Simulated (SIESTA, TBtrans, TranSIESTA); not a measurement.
**Green-function transport: Bi chain with one bond drawn out by 0.3 Å, first of a series**

How does the conductance change along a series of junctions, the first being Bi chain with one bond drawn out by 0.3 Å? The current runs along the third cell vector; the first and last atoms are layers of the leads.

Calculated with SIESTA 5.4.2, TranSIESTA 5.4.2 and TBtrans 5.4.2; PBE, numerical atomic orbitals (SZP), PseudoDojo norm-conserving files converted to PSML; Green functions with half-infinite leads, in the first sound run; inputs show where later runs differ.

## (1) The starting structure

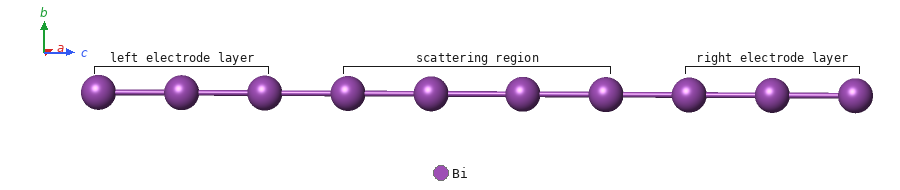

The starting structure, seen from the side, with the c axis across the page (bismuth purple).

The cell holds 10 atoms: 10 Bi. Its edges and angles: a = 9.000 Å, b = 9.000 Å, c = 29.300 Å, α = 90.0°, β = 90.0°, γ = 90.0°. Regions: left electrode layer, 3 atoms (3 Bi); scattering region, 4 atoms (4 Bi); right electrode layer, 3 atoms (3 Bi). Vacuum lies along a and b. The structure's axis is c.

Coordinates:

```xyz
10
Lattice="9.0000 0.0000 0.0000 0.0000 9.0000 0.0000 0.0000 0.0000 29.3000" Properties=species:S:1:pos:R:3
Bi    4.5000    4.5000    1.4500
Bi    4.5000    4.5000    4.3500
Bi    4.5000    4.5000    7.2500
Bi    4.5000    4.5000   10.1500
Bi    4.5000    4.5000   13.0500
Bi    4.5000    4.5000   16.2500
Bi    4.5000    4.5000   19.1500
Bi    4.5000    4.5000   22.0500
Bi    4.5000    4.5000   24.9500
Bi    4.5000    4.5000   27.8500
```

## (2) The electrode

The half-infinite leads enter through self-energies, which come from the Hamiltonian of one bulk principal layer. This run also gives the lead's Fermi level, to which the junction is matched.

Input file ELEC.fdf:

```
SystemLabel ELEC
NumberOfAtoms 3
NumberOfSpecies 1
%block ChemicalSpeciesLabel
  1 83 Bi
%endblock ChemicalSpeciesLabel
LatticeConstant 1.0 Ang
%block LatticeVectors
  9.000000 0.000000 0.000000
  0.000000 9.000000 0.000000
  0.000000 0.000000 8.700000
%endblock LatticeVectors
AtomicCoordinatesFormat Ang
%block AtomicCoordinatesAndAtomicSpecies
  4.500000 4.500000 1.450000 1
  4.500000 4.500000 4.350000 1
  4.500000 4.500000 7.250000 1
%endblock AtomicCoordinatesAndAtomicSpecies
XC.Functional GGA
XC.Authors PBE
PAO.BasisSize SZP
PAO.EnergyShift 0.01 Ry
PAO.SplitNorm 0.15
Mesh.Cutoff 250 Ry
ElectronicTemperature 300 K
Spin non-polarized
MaxSCFIterations 200
SCF.MustConverge true
SCF.DM.Tolerance 0.0001
SCF.H.Tolerance 0.001 eV
SCF.Mixer.Method Pulay
SCF.Mixer.Weight 0.1
SCF.Mixer.History 10
WriteMullikenPop 1
%block kgrid.MonkhorstPack
  1 0 0 0.0
  0 1 0 0.0
  0 0 36 0.0
%endblock kgrid.MonkhorstPack
Diag.ParallelOverK true
TS.HS.Save true
```

Run with:

```console
> OMP_NUM_THREADS=1 mpirun -n 2 siesta ELEC.fdf > s0.lead.out
```

Output:

```text
[set-up: chosen lines alone; mixer, timer, moment and ruler lines and repeats of a warning are left out throughout]
                           *  WELCOME TO SIESTA  *
reinit: Reading from file ELEC.fdf
reinit: System Label: ELEC
Semicore shell(s) with 10 electrons included in the valence for Bi
%block PAO.Basis                 # Define Basis set
# WARNING: This information might be incomplete!
Bi                    4                    # Species label, number of l-shells
 n=6   0   1                         # n, l, Nzeta
   5.149
   1.000
 n=6   1   1                         # n, l, Nzeta
   7.025
   1.000
 n=5   2   1                         # n, l, Nzeta
   3.455
   1.000
 n=6   2   1                         # n, l, Nzeta
   7.025
   1.000
%endblock PAO.Basis
siesta: System type = chain
initatomlists: Number of atoms, orbitals, and projectors:      3    42    54
redata: Spin configuration                          = none
redata: Mesh Cutoff                                 =   250.0000 Ry
redata: Max. number of SCF Iter                     =      200
Total number of electrons:    45.000000
siesta: k-grid: Number of k-points = 19
Attempting to read DM from file... Failed...
InitMesh: MESH = 90 x 90 x 90 = 729000
InitMesh: Mesh cutoff (required, used) =   250.000   276.377 Ry
[...]
iscf     Eharris(eV)        E_KS(eV)     FreeEng(eV)     dDmax    Ef(eV) dHmax(eV)
   scf:    1    -6693.524094    -6690.170412    -6690.176113  0.485150 -3.387264  3.147507
   scf:    2    -6690.257379    -6690.214173    -6690.219779  0.005990 -3.476161  2.761935
   scf:    3    -6690.492798    -6690.369179    -6690.374982  0.052041 -4.149747  0.050327
   scf:    4    -6690.369322    -6690.369252    -6690.375023  0.000483 -4.142070  0.017336
   scf:    5    -6690.369428    -6690.369341    -6690.375048  0.000583 -4.139393  0.012532
   scf:    6    -6690.369341    -6690.369341    -6690.375049  0.000026 -4.139808  0.010765
   scf:    7    -6690.369334    -6690.369337    -6690.375050  0.000158 -4.142549  0.000192
mix: Pulay -- inversion failed, > SVD [rank/size] 3 / 6
   scf:    8    -6690.369337    -6690.369337    -6690.375050  0.000003 -4.142591  0.000014
SCF Convergence by DM+H criterion
max |DM_out - DM_in|         :     0.0000025975
max |H_out - H_in|      (eV) :     0.0000141847
SCF cycle converged after 8 iterations
[...]
siesta: E_KS(eV) =            -6690.3693
[...]
Max    0.000000    constrained
[...]
siesta: Final energy (eV):
siesta:  Band Struct. =    -937.016822
siesta:       Kinetic =    3189.156101
siesta:       Hartree =    4109.594891
siesta:         Edftu =       0.000000
siesta:       Eso     =       0.000000
siesta:    Ext. field =       0.000000
siesta:         Exch. =   -1655.924221
siesta:         Corr. =    -108.295807
siesta:     Bulk bias =       0.000000
siesta:   Exch.-corr. =   -1764.220028
siesta:  Ion-electron =  -11328.940278
siesta:       Ion-ion =    -895.960024
siesta:       Ekinion =       0.000000
siesta: D3 dispersion =       0.000000
siesta:         Total =   -6690.369337
siesta:         Fermi =      -4.142591
[...]
WARNING: BASIS_ENTHALPY and BASIS_HARRIS_ENTHALPY files are deprecated. They will be removed in future releases.
[...]
Mulliken Atomic Populations:
Atom #   charge [q] valence [e]  Species
     1     0.000000   15.000000  Bi
     2     0.000000   15.000000  Bi
     3    -0.000000   15.000000  Bi
--------------------
 Total     0.000000
[...]
Job completed
Job completed
```

Elapsed: 9.6 s, on 2 MPI ranks of Intel Xeon Platinum 8259CL at 2.50GHz (Skylake/Cascade Lake), shared host; peak memory 0.43 GiB.

Numbers from this step:

| Item | Value |
| --- | --- |
| free energy | -6690.3750 eV |
| Fermi energy | -4.143 eV |
| orbitals | 42 |
| largest coupling past the next principal layer | 0 eV |

SIESTA lists orbital radii in bohr. The longest on the lead's atoms, 7.03 bohr, is 3.72 Å, so two such orbitals overlap up to 7.43 Å; the nearest atoms of layers two apart are 11.60 Å apart. The projectors of the pseudopotentials let the Hamiltonian reach a little farther than the overlap.

The open system couples each principal layer to its neighbours alone. The stored Hamiltonian has no element past the next layer.

## (3) The junction at zero bias, case stretch 0.3 Å

This step: PBE, numerical atomic orbitals (SZP), PseudoDojo norm-conserving files converted to PSML; open system by non-equilibrium Green functions (TranSIESTA 5.4.2).

The scattering region is made self-consistent with the leads attached; the density comes from a contour in the complex plane, and the charge is free to flow in or out.

Input file DEV.fdf:

```
SystemLabel DEV
NumberOfAtoms 10
NumberOfSpecies 1
%block ChemicalSpeciesLabel
  1 83 Bi
%endblock ChemicalSpeciesLabel
LatticeConstant 1.0 Ang
%block LatticeVectors
  9.000000 0.000000 0.000000
  0.000000 9.000000 0.000000
  0.000000 0.000000 29.300000
%endblock LatticeVectors
AtomicCoordinatesFormat Ang
%block AtomicCoordinatesAndAtomicSpecies
  4.500000 4.500000 1.450000 1
  4.500000 4.500000 4.350000 1
  4.500000 4.500000 7.250000 1
  4.500000 4.500000 10.150000 1
  4.500000 4.500000 13.050000 1
  4.500000 4.500000 16.250000 1
  4.500000 4.500000 19.150000 1
  4.500000 4.500000 22.050000 1
  4.500000 4.500000 24.950000 1
  4.500000 4.500000 27.850000 1
%endblock AtomicCoordinatesAndAtomicSpecies
XC.Functional GGA
XC.Authors PBE
PAO.BasisSize SZP
PAO.EnergyShift 0.01 Ry
PAO.SplitNorm 0.15
Mesh.Cutoff 250 Ry
ElectronicTemperature 300 K
Spin non-polarized
MaxSCFIterations 200
SCF.MustConverge true
SCF.DM.Tolerance 0.002
SCF.H.Tolerance 0.03 eV
TS.SCF.DM.Tolerance 0.0001
TS.SCF.H.Tolerance 2.205e-04 Ry
SCF.Mixer.Method Pulay
SCF.Mixer.Weight 0.1
SCF.Mixer.History 10
WriteMullikenPop 1
%block kgrid.MonkhorstPack
  1 0 0 0.0
  0 1 0 0.0
  0 0 6 0.0
%endblock kgrid.MonkhorstPack
%block TS.Elecs
  Left
  Right
%endblock TS.Elecs
%block TS.Elec.Left
  HS ELEC.TSHS
  chemical-potential Left
  semi-inf-direction -A3
  electrode-position 1
  bulk true
  Eta 0.0001 eV
  Out-of-core true
  tbt.Out-of-core false
%endblock TS.Elec.Left
%block TS.Elec.Right
  HS ELEC.TSHS
  chemical-potential Right
  semi-inf-direction +A3
  electrode-position end -1
  bulk true
  Eta 0.0001 eV
  Out-of-core true
  tbt.Out-of-core false
%endblock TS.Elec.Right
%block TS.ChemPots
  Left
  Right
%endblock TS.ChemPots
%block TS.ChemPot.Left
  mu V/2
  contour.eq
    begin
      C-Left
      T-Left
    end
%endblock TS.ChemPot.Left
%block TS.Contour.C-Left
  part circle
  from -50.0 eV + V/2 to -10 kT + V/2
  points 25
  method g-legendre
%endblock TS.Contour.C-Left
%block TS.Contour.T-Left
  part tail
  from prev to inf
  points 10
  method g-fermi
%endblock TS.Contour.T-Left
%block TS.ChemPot.Right
  mu -V/2
  contour.eq
    begin
      C-Right
      T-Right
    end
%endblock TS.ChemPot.Right
%block TS.Contour.C-Right
  part circle
  from -50.0 eV - V/2 to -10 kT - V/2
  points 25
  method g-legendre
%endblock TS.Contour.C-Right
%block TS.Contour.T-Right
  part tail
  from prev to inf
  points 10
  method g-fermi
%endblock TS.Contour.T-Right
TS.Elecs.Neglect.Principal true
TS.Contours.Eq.Pole 2.5 eV
%block TS.Contours.nEq
  neq
%endblock TS.Contours.nEq
%block TS.Contour.nEq.neq
  part line
  from -|V|/2 - 5 kT to |V|/2 + 5 kT
  delta 0.02 eV
  method mid-rule
%endblock TS.Contour.nEq.neq
SaveElectrostaticPotential true
DM.UseSaveDM true
SolutionMethod transiesta
TS.Voltage 0 eV
TS.SCF.dQ.Converge false
TS.Contours.nEq.Eta 0.005 eV
```

Run with:

```console
> OMP_NUM_THREADS=1 mpirun -n 2 siesta DEV.fdf > s0.scf0.out
```

Output:

```text
[set-up: chosen lines alone; mixer, timer, moment and ruler lines and repeats of a warning are left out throughout]
                           *  WELCOME TO SIESTA  *
reinit: Reading from file DEV.fdf
reinit: System Label: DEV
Semicore shell(s) with 10 electrons included in the valence for Bi
# WARNING: This information might be incomplete!
siesta: System type = chain
initatomlists: Number of atoms, orbitals, and projectors:     10   140   180
redata: Spin configuration                          = none
redata: Mesh Cutoff                                 =   250.0000 Ry
redata: Max. number of SCF Iter                     =      200
Total number of electrons:   150.000000
siesta: k-grid: Number of k-points = 4
ts: Voltage                                         =    0.0000 Volts
ts: Electronic temperature                          =  300.000000 K
ts: Solution method                                 =    BTD
ts:           >> Electrodes <<
ts: >> Left
ts:   Semi-infinite direction for electrode         = negative wrt. E3
ts:   Chemical shift                                =    0.000000 eV
ts:   Electronic temperature                        =  300.000000 K
ts:   Bulk H, S in electrode region                 =    T
ts: >> Right
ts:   Semi-infinite direction for electrode         = positive wrt. E3
ts:   Chemical shift                                =    0.000000 eV
ts:   Electronic temperature                        =  300.000000 K
ts:   Bulk H, S in electrode region                 =    T
ts:            >> Residual contour <<
ts:    Number of poles                              =   16
ts:          >> Equilibrium contour <<
 Left principal cell is perfect!
 Right principal cell is perfect!
Attempting to read DM, EDM from TSDE file... Failed...
Attempting to read DM from file... Failed...
transiesta: Initialization run using siesta
InitMesh: MESH = 90 x 90 x 288 = 2332800
InitMesh: Mesh cutoff (required, used) =   250.000   267.025 Ry
[...]
iscf     Eharris(eV)        E_KS(eV)     FreeEng(eV)     dDmax    Ef(eV) dHmax(eV)
   scf:    1   -22312.541459   -22300.454643   -22300.476975  0.552629 -3.380562  3.291045
   scf:    2   -22300.706921   -22300.598118   -22300.620884  0.015857 -3.462006  3.299870
   scf:    3   -22300.568084   -22300.583300   -22300.606011  0.001319 -3.452430  3.440791
   scf:    4   -22301.500906   -22301.103646   -22301.122898  0.057164 -4.140130  0.410871
   scf:    5   -22301.122523   -22301.115539   -22301.136625  0.011568 -4.194636  0.112762
   scf:    6   -22301.117130   -22301.116881   -22301.138245  0.005218 -4.204366  0.024802
   scf:    7   -22301.117653   -22301.117314   -22301.138389  0.001707 -4.203384  0.029415
SCF Convergence by DM+H criterion
max |DM_out - DM_in|         :     0.0017066468
max |H_out - H_in|      (eV) :     0.0294154696
SCF cycle converged after 7 iterations
[...]
*  WELCOME TO TRANSIESTA  *
[...]
transiesta: Charge distribution, target =    150.00000
Total charge                  [Q]  :    150.00000
Device                        [D]  :     59.21264
Left                          [E1] :    44.22211
Left                 / device [C1] :     0.77962
Right                         [E2] :    44.22211
Right                / device [C2] :     0.77962
Other                         [O]  :      0.78390
Excess charge                [dQ]  : -2.84217E-14
ts-q:         D        E1        C1        E2        C2         dQ
ts-q:    59.204    44.222     0.782    44.222     0.782 -0.342E-02
[...]
iscf     Eharris(eV)        E_KS(eV)     FreeEng(eV)     dDmax    Ef(eV) dHmax(eV)
ts-scf:    1   -26189.662161   -26189.584046   -26189.584046  0.023243 -4.203384  0.059089
ts-q:    59.216    44.222     0.782    44.222     0.782  0.856E-02
ts-scf:    2   -26189.687370   -26189.635418   -26189.635418  0.001728 -4.203384  0.050339
ts-q:    59.211    44.222     0.782    44.222     0.782  0.235E-02
ts-scf:    3   -26189.573000   -26189.604481   -26189.604481  0.000875 -4.203384  0.032717
ts-q:    59.213    44.222     0.781    44.222     0.781  0.410E-02
ts-scf:    4   -26189.605844   -26189.605102   -26189.605102  0.000358 -4.203384  0.031277
ts-q:    59.215    44.222     0.779    44.222     0.779  0.181E-02
ts-scf:    5   -26189.525237   -26189.565269   -26189.565269  0.000898 -4.203384  0.002675
ts-q:    59.215    44.222     0.779    44.222     0.779  0.189E-02
ts-scf:    6   -26189.565179   -26189.565221   -26189.565221  0.000282 -4.203384  0.000480
ts-q:    59.215    44.222     0.779    44.222     0.779  0.181E-02
ts-scf:    7   -26189.563073   -26189.564150   -26189.564150  0.000050 -4.203384  0.000407
SCF Convergence by DM+H criterion
max |DM_out - DM_in|         :     0.0000503372
max |H_out - H_in|      (eV) :     0.0004071145
     Q(TS) - Q(dev)          :     0.0018145934
SCF cycle converged after 7 iterations
[...]
siesta: E_KS(eV) =           -22301.1764
[...]
Max    0.585628    constrained
[...]
Max    0.585628    constrained
[...]
transiesta: Charge distribution, target =    150.00000
Total charge                  [Q]  :    150.00181
Device                        [D]  :     59.21550
Left                          [E1] :    44.22211
Left                 / device [C1] :     0.77910
Right                         [E2] :    44.22211
Right                / device [C2] :     0.77910
Other                         [O]  :      0.78390
Excess charge                [dQ]  :  1.81459E-03
[...]
siesta: Final energy (eV):
siesta:  Band Struct. =   -3128.233635
siesta:       Kinetic =   10629.867951
siesta:       Hartree =   13626.355862
siesta:         Edftu =       0.000000
siesta:       Eso     =       0.000000
siesta:    Ext. field =       0.000000
siesta:         Exch. =   -5519.366485
siesta:         Corr. =    -360.823644
siesta:     Bulk bias =       0.000000
siesta:   Exch.-corr. =   -5880.190129
siesta:  Ion-electron =  -37623.478874
siesta:       Ion-ion =   -3053.731243
siesta:       Ekinion =       0.000000
siesta: D3 dispersion =       0.000000
siesta:         Total =  -22301.176432
ts:         E-dN  =       0.000000
ts:     Band Stru =   -1256.164463
ts:       Kinetic =    4255.431352
ts:      Ion-elec =  -35137.429993
ts:         Total =  -26189.564150
siesta:         Fermi =      -4.203384
siesta: Atomic forces (eV/Ang):
siesta:      1    0.000000   -0.000000    0.177508
siesta:      2    0.000000    0.000000   -0.077497
siesta:      3   -0.000000    0.000000   -0.187239
siesta:      4    0.000000    0.000000    0.585628
siesta:      5    0.000000   -0.000000    0.572389
siesta:      6   -0.000000    0.000000   -0.572389
siesta:      7    0.000000    0.000000   -0.585628
siesta:      8    0.000000    0.000000    0.187239
siesta:      9    0.000000    0.000000    0.077497
siesta:     10    0.000000    0.000000   -0.177508
siesta: ----------------------------------------
siesta:    Tot    0.000000    0.000000   -0.000000
[...]
WARNING: BASIS_ENTHALPY and BASIS_HARRIS_ENTHALPY files are deprecated. They will be removed in future releases.
[...]
Mulliken Atomic Populations:
Atom #   charge [q] valence [e]  Species
     1     0.000106   14.999894  Bi
     2    -0.000780   15.000780  Bi
     3    -0.002936   15.002936  Bi
     4     0.000728   14.999272  Bi
     5     0.001974   14.998026  Bi
     6     0.001974   14.998026  Bi
     7     0.000728   14.999272  Bi
     8    -0.002936   15.002936  Bi
     9    -0.000780   15.000780  Bi
    10     0.000106   14.999894  Bi
--------------------
 Total    -0.001815
[...]
dhscf: Vacuum level (max, mean) =    0.046240    0.020082 eV
[...]
Job completed
Job completed
```

Wall time 43 s (2 MPI ranks); peak memory 0.68 GiB.

This step gave:

| Property | Result |
| --- | --- |
| orbitals | 140 |
| excess charge of the open region | 0.00181 e |

The open region is not held to a fixed charge; it ends 0.0018 electron over neutrality, which is small.

(Part 1 of 5 ends here.)

[Logs are printed without paths, hosts, clocks, repeated set-up lines and the standing remarks that a program may print on its own settings, such as how far it seeks lower states.]

[Hosts, paths, dates, database ids (printed as entryN), source tags and the programs' standing remarks are cut or masked in the printed files.]

[The hand estimate by Mott's formula is printed only where it lies within 25 % of the full integral.]
